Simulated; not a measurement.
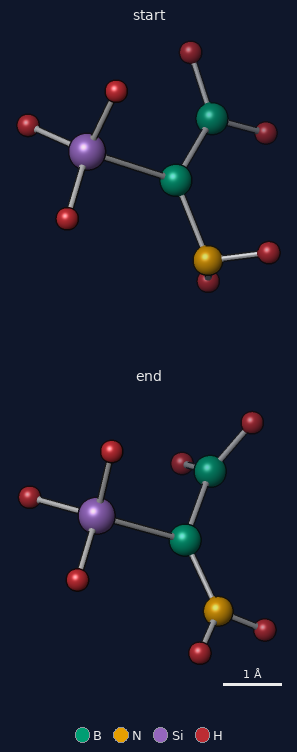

The structure of B2SiNH7 before (top) and after (bottom) a relaxation, at one scale.

A ball-and-stick model, seen from a free direction.

The run was meant to prepare an end point of a later path (torsion) calculation, from a guessed geometry; whether the relaxed structure still is that end point isn't judged here.

All numbers below come from RKS PBE0-D4/STO-3G.

Input
```yaml
crystal:
  periodic: [false, false, false]
  atoms:
    - { symbol: B, position_ang: [-0.9078, 1.5586, 0.0828] }
    - { symbol: B, position_ang: [-0.2402, 0.1275, 0.3061] }
    - { symbol: "N", position_ang: [-0.4843, -0.6146, 1.6012] }
    - { symbol: Si, position_ang: [0.9521, -0.623, -1.0934] }
    - { symbol: H, position_ang: [-0.7913, 2.181, -0.9601] }
    - { symbol: H, position_ang: [-1.6346, 2.0875, 0.9158] }
    - { symbol: H, position_ang: [-0.24541, 0.0015, 2.37628] }
    - { symbol: H, position_ang: [-1.58716, -0.72923, 1.64913] }
    - { symbol: H, position_ang: [0.0798, -0.7983, -2.2664] }
    - { symbol: H, position_ang: [1.4, -1.9335, -0.6201] }
    - { symbol: H, position_ang: [1.9893, 0.2753, -1.349] }
basis:
  gaussian: { orbitals: STO-3G }
hamiltonian:
  xc: pbe0
  dispersion: d4
relax:
  f_tol: 0.015
  max_steps: 40
output:
  orbitals: {}
```

Launched with:
```bash
dft run input.yaml --threads 1 --pin off --max-ram 2048MiB --backend cpu --events-out ev --progress --plain --runs-dir out
```

> What changed between the two?

The energy falls by 288.1 kJ/mol in 28 accepted moves (30 points after the start). Largest force component: 4.3 eV/Å at the start, 0.0082 eV/Å at the end. The line search rejected the trial steps at points 15, 28 of the run, counted from 0. The forces were under the threshold at step 17 (counted from 0), but the run went on from there. H6 moves most after the best rigid fit: 1.63 Å. Largest moves by element: H 1.63 Å, N 0.25 Å, B 0.20 Å, Si 0.20 Å. Among the contacts that change: B2–N3 1.512 → 1.382 Å, N3–H8 1.110 → 1.038 Å, B1–H6 1.226 → 1.176 Å, Si4–H11 1.396 → 1.445 Å. Bond angles that change, for instance: B2–N3–H8 104.4° → 124.6°, B2–N3–H7 108.5° → 124.4°, B1–B2–N3 119.5° → 127.7°. Among other motions, groups turn about B1–B2 by about 90°. Cost: 73 s on 1 thread of Intel(R) Xeon(R) Processor @ 2.70GHz (shared host), peak memory 0.13 GiB.

Limits of the set-up: STO-3G is a minimal basis, so the numbers are rough.
